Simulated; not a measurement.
# H on a two-dimensional sheet of TiSe₂ of the 1T type: a line through an energy map

Aim: follow the energy of H on a two-dimensional sheet of TiSe₂ of the 1T type (3 atoms of substrate and one adsorbate in a 1 × 1 cell) along one coordinate, height of H4 above the plane of Se2, with the other held at position of H4 along the long diagonal of the hexagonal surface cell, from above Se2 = 3.35 Å.

Method: DFT PBE+D3(BJ), scalar-relativistic, plane waves, PAW.

29 further runs of the same task are left out: 1 that didn't finish, 28 set aside as unsound or not needed.

**1. The system as given**

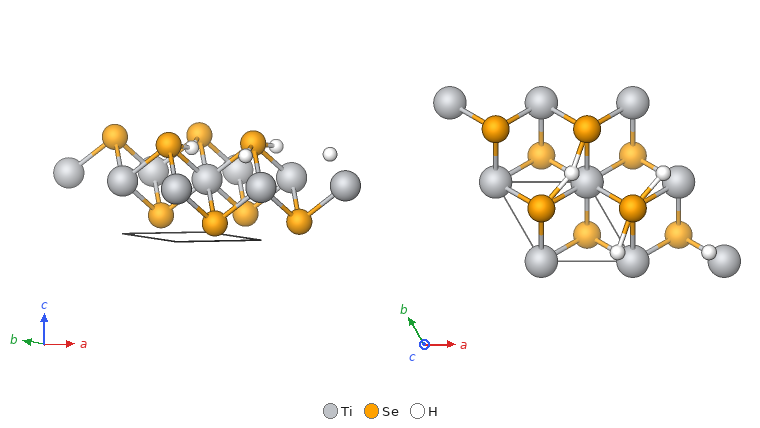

Start, viewed from the side (left, normal up) and from above (right); titanium light grey, selenium orange, hydrogen white; 2×2 surface cells, with atoms on the cell's edges repeated; the outline under the slab is one cell, and the vacuum is left out.

Structure file:

```cif
data_structure
_symmetry_space_group_name_H-M 'Cm'
_symmetry_Int_Tables_number 8
_cell_length_a 6.0346
_cell_length_b 3.4841
_cell_length_c 20.1285
_cell_angle_alpha 90.000
_cell_angle_beta 90.000
_cell_angle_gamma 90.000
_cell_volume 423.21
loop_
_atom_site_label
_atom_site_type_symbol
_atom_site_symmetry_multiplicity
_atom_site_Wyckoff_symbol
_atom_site_fract_x
_atom_site_fract_y
_atom_site_fract_z
_atom_site_occupancy
Ti1 Ti 2 a 0.00000 0.00000 0.27644 1
Se1 Se 2 a 0.83333 0.50000 0.35415 1
Se2 Se 2 a 0.16667 0.50000 0.19872 1
H1 H 2 a 0.38889 0.50000 0.33925 1
```

This is the geometry of the first run shown, built on a cell relaxed beforehand with the same method.

**2. Plan of the line**

Atoms count from 1 in the order of the input.

H is moved along a line over the surface and along the normal, above a rigid substrate.

First coordinate, position of H4 along the long diagonal of the hexagonal surface cell, from above Se2: 9 values from 0.00 to 5.36 Å, periodic. Second coordinate, height of H4 above the plane of Se2: 8 values from −0.30 to 3.27 Å.

Nothing else is relaxed. Points are written as (first, second).

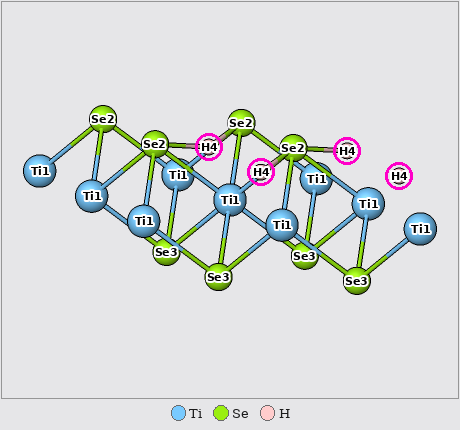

The geometry at (3.35 Å, −0.30 Å). Rings mark the moved atoms.

**3. Grid point (3.35 Å, −0.30 Å)**

The cell repeats along c, and a dipole correction in the vacuum removes the field between the copies.

input.yaml reads:

```yaml
crystal:
  lattice:
    - [3.4841060086, 0.0, 0.0]
    - [-1.7420530043, 3.0173243129, 0.0]
    - [0.0, 0.0, 20.1284963018]
  atoms:
    - { symbol: Ti, position: [0.0, 0.0, 0.2764363551] }
    - { symbol: Se, position: [0.3333333333, 0.6666666667, 0.3541494702] }
    - { symbol: Se, position: [0.6666666667, 0.3333333333, 0.1987232399] }
    - { symbol: H, position: [0.8888888889, 0.1111111111, 0.3392452272], spin: 1.0 }
basis:
  ecutwfc: 420
kpoints:
  mp_grid: { grid: [9, 9, 1] }
hamiltonian:
  xc: pbe
  dispersion: d3bj
scf:
  occupations: { method: gaussian, width: 0.1 }
output:
  forces: true
  eigenvalues: true
  populations: true
magnetization:
  spin_polarized: true
efield:
  axis: 3
  dipole_correction: true
  ramp_width: 0.04
```

The run is started by

```
> dft run input.yaml --threads 1 --pin off --max-ram 3072MiB --backend cpu --events-out ev --progress --plain --runs-dir out
```

The program printed, shortened:

```text
Warning: RAYON_NUM_THREADS=1 ignored (pool sized by the plan → 1); use --threads N
[...]
Pseudopotentials: kind: paw
Pseudopotential: Ti, paw, valence charge 12, recommended cutoff 420 eV (normal), Ti.paw
Pseudopotential: Se, paw, valence charge 16, recommended cutoff 420 eV (normal), Se.paw
Pseudopotential: H, paw, valence charge 1, recommended cutoff 420 eV (normal), H.paw
Functional definition: PBE
[...]
Crystal: 4 atoms, lattice volume = 211.604 Å³
Basis set: ecut = 420 eV, 4117 PW (Γ), exchange–correlation on 48×48×270 points (8 copies of the dense FFT grid, shifted against one another)
Bands: 28, of which v1, the nominal top of the filled ones, is band 23 counted from 1 (22 counted from 0)
Symmetry: 2 space group operations
k-points: 25 of 81 (time reversal used)
[...]
Starting moments: Σ|m| = 1 μB on 1 of 4 sites
[...]
SCF iter   1: F=—  HF=-13456.093661 eV  |F-HF|=—  |Δ(HF+E_count)|=         —  Δρ=2.04e-2 (↑1.09e-2 ↓2.04e-2)  dr2=2.61e0  dr2_m=2.01e-1  M=0.283 μB ∫|m|=0.320 μB  β_m=0.30  ethr=3.10e-3  p=-0.000 e·Å  D=-2.28e-6 V/Å  ΔV_dip=0.00 eV  dr2_dipole=7.07e-2  V_vac-E_F(+/−)=6.87/6.87 eV  [...]
spin=Collinear: LDOS preconditioning applied to the charge; magnetization (m = ρ↑ − ρ↓) channel mixes plain (no charge-response kernel on spin).
[...]
spin-set hold released at iteration 7 (site moments contracting): the magnetisation degrees of freedom join the quasi-Newton model from the next iteration; the mixer history was flushed
[...]
WARN: the starting moments were not kept: the SCF closed with an absolute magnetisation of 3.3e-5 μB, where they sum to 1 μB in size (1 site). That is at most 0.1 of that sum. Measured as dr2_m measures the in/out step, that magnetisation stands 2.7e-10 eV from none, at or under the [...]
SCF converged after 17 iterations
Magnetization: 0.0000 μB (22.5000 up, 22.5000 down)
Absolute magnetization: 0.0000 μB (∫|ρ↑−ρ↓|, with the PAW one-centre terms)
Spin contamination: 0.0000 ħ² per cell (⟨S²⟩ above its minimum at these occupations)
Per-site moments (μB) at R_I (Å): [(8.586931200045134e-6, 0.5903098079687346), (1.1885298658429832e-6, 0.7421729952589505), (2.4652552386442833e-6, 1.0511228357510158), (1.421684525056536e-6, 0.5903098079687346)]
Free energy (F): -13456.107294 eV
[...]
E sigma→0 (E₀):  -13456.100311 eV
Entropy (-TS):   -0.013965 eV (-3.491 meV/atom)
Fermi energy:    -0.249559 eV
Dipole field:    D = 0.040807 V/Å  (p = 0.047719 e·Å, saw-weighted, corrected)
Work function:   Φ+ = 4.4874 eV   Φ− = 5.3087 eV
Levels:          The Fermi level and band energies are counted from a zero that moves with the ramp; work functions are not
[...]
--- Forces (eV/Å), atoms counted from 1 ---
  atom   1  Ti     1.85353467    -1.07013874    -5.51168805
  atom   2  Se     0.07812201    -0.04510376     0.61150844
  atom   3  Se     0.21399289    -0.12354885    -0.03315342
  atom   4  H     -2.14564789     1.23879038     4.93332190
[...]
--- Band table (eV; the first three rows and the last of 50) ---
[...]
--- Löwdin populations: 4 sites ---
  site symbol       q [e]    m [muB]
     0     Ti     11.4501     0.0000
     1     Se     16.1043     0.0000
     2     Se     16.2551     0.0000
     3      H      1.0009     0.0000
  spilling = 0.004213 (of n_electrons = 45.000000)
```

Run time: 42 s. Hardware: 1 thread of Arm Neoverse V2, shared host; peak memory 0.54 GiB.

From the log: work function 4.49 eV (top face), 5.31 eV (bottom face); dipole along +c 0.048 e·Å per cell.

**4. Point (3.35 Å, 0.69 Å)**

Changes to input.yaml since step 3:

```diff
@@ -9,3 +9,3 @@
     - { symbol: Se, position: [0.6666666667, 0.3333333333, 0.1987232399] }
-    - { symbol: H, position: [0.8888888889, 0.1111111111, 0.3392452272], spin: 1.0 }
+    - { symbol: H, position: [0.8888888889, 0.1111111111, 0.3884292291], spin: 1.0 }
 basis:
```

The run is started by

```
> dft run input.yaml --threads 1 --pin off --max-ram 3072MiB --backend cpu --events-out ev --progress --plain --runs-dir out
```

The program printed, shortened:

```text
[...]
WARN: the starting moments were not kept: the SCF closed with an absolute magnetisation of 7.1e-6 μB, where they sum to 1 μB in size (1 site). That is at most 0.1 of that sum. Measured as dr2_m measures the in/out step, that magnetisation stands 9.3e-12 eV from none, at or under the [...]
SCF converged after 18 iterations
Magnetization: 0.0000 μB (22.5000 up, 22.5000 down)
Absolute magnetization: 0.0000 μB (∫|ρ↑−ρ↓|, with the PAW one-centre terms)
Spin contamination: 0.0000 ħ² per cell (⟨S²⟩ above its minimum at these occupations)
Per-site moments (μB) at R_I (Å): [(1.2135687755717674e-6, 0.9701406414886565), (4.9583960794434924e-8, 0.7851866549192895), (-1.2515492872784547e-7, 1.0511228357510158), (-6.47865644984575e-8, 0.7851866549192895)]
Free energy (F): -13456.486241 eV
[...]
E sigma→0 (E₀):  -13456.479986 eV
Entropy (-TS):   -0.012511 eV (-3.128 meV/atom)
Fermi energy:    0.192631 eV
Dipole field:    D = 0.065746 V/Å  (p = 0.076883 e·Å, saw-weighted, corrected)
Work function:   Φ+ = 3.7834 eV   Φ− = 5.1068 eV
Levels:          The Fermi level and band energies are counted from a zero that moves with the ramp; work functions are not
[...]
--- Forces (eV/Å), atoms counted from 1 ---
  atom   1  Ti     0.45414189    -0.26219894    -0.67669180
  atom   2  Se    -0.40070185     0.23134532     1.72275961
  atom   3  Se    -0.08274539     0.04777307     0.14785545
  atom   4  H      0.02930201    -0.01691752    -1.19392928
[...]
--- Band table (eV; the first three rows and the last of 50) ---
[...]
--- Löwdin populations: 4 sites ---
  site symbol       q [e]    m [muB]
     0     Ti     11.4048     0.0000
     1     Se     16.2198     0.0000
     2     Se     16.2538    -0.0000
     3      H      0.9254     0.0000
  spilling = 0.004359 (of n_electrons = 45.000000)
```

Run time: 44 s. Hardware: 1 thread of Arm Neoverse V2, shared host; peak memory 0.54 GiB.

This gives work function 3.78 eV (top face), 5.11 eV (bottom face); dipole along +c 0.077 e·Å per cell.

**5. Point (3.35 Å, 1.18 Å)**

Changes to input.yaml since step 4:

```diff
@@ -9,3 +9,3 @@
     - { symbol: Se, position: [0.6666666667, 0.3333333333, 0.1987232399] }
-    - { symbol: H, position: [0.8888888889, 0.1111111111, 0.3884292291], spin: 1.0 }
+    - { symbol: H, position: [0.8888888889, 0.1111111111, 0.412772826], spin: 1.0 }
 basis:
```

The run is started by

```
> dft run input.yaml --threads 1 --pin off --max-ram 3072MiB --backend cpu --events-out ev --progress --plain --runs-dir out
```

The program printed, shortened:

```text
[...]
SCF converged after 20 iterations
Magnetization: 0.6249 μB (22.8124 up, 22.1876 down)
Absolute magnetization: 0.6834 μB (∫|ρ↑−ρ↓|, with the PAW one-centre terms)
Spin contamination: 0.0331 ħ² per cell (⟨S²⟩ above its minimum at these occupations)
Per-site moments (μB) at R_I (Å): [(0.2012858238212676, 1.05112283524132), (0.013856835647379731, 0.8788812519613647), (-0.007434576486171529, 1.0511228357510158), (0.25126908339305554, 0.8788812519613647)]
Free energy (F): -13456.010521 eV
[...]
E sigma→0 (E₀):  -13456.003612 eV
Entropy (-TS):   -0.013819 eV (-3.455 meV/atom)
Fermi energy:    -0.196312 eV
Dipole field:    D = 0.018625 V/Å  (p = 0.021780 e·Å, saw-weighted, corrected)
Work function:   Φ+ = 4.7001 eV   Φ− = 5.0749 eV
Levels:          The Fermi level and band energies are counted from a zero that moves with the ramp; work functions are not
[...]
--- Forces (eV/Å), atoms counted from 1 ---
  atom   1  Ti     0.52342627    -0.30220030    -0.90794887
  atom   2  Se    -0.11265683     0.06504245     1.23674246
  atom   3  Se    -0.10083948     0.05821970     0.23648251
  atom   4  H     -0.30993095     0.17893872    -0.56529209
[...]
--- Band table (eV; the first three rows and the last of 50) ---
[...]
--- Löwdin populations: 4 sites ---
  site symbol       q [e]    m [muB]
     0     Ti     11.3568     0.2701
     1     Se     16.2056     0.0001
     2     Se     16.2572    -0.0138
     3      H      1.0000     0.3468
  spilling = 0.004007 (of n_electrons = 45.000000)
```

Wall time 46 s (1 thread of Arm Neoverse V2, shared host); peak memory 0.54 GiB.

Read from this run: work function 4.70 eV (top face), 5.07 eV (bottom face); dipole along +c 0.022 e·Å per cell.

(Part 1 of 2 ends here.)
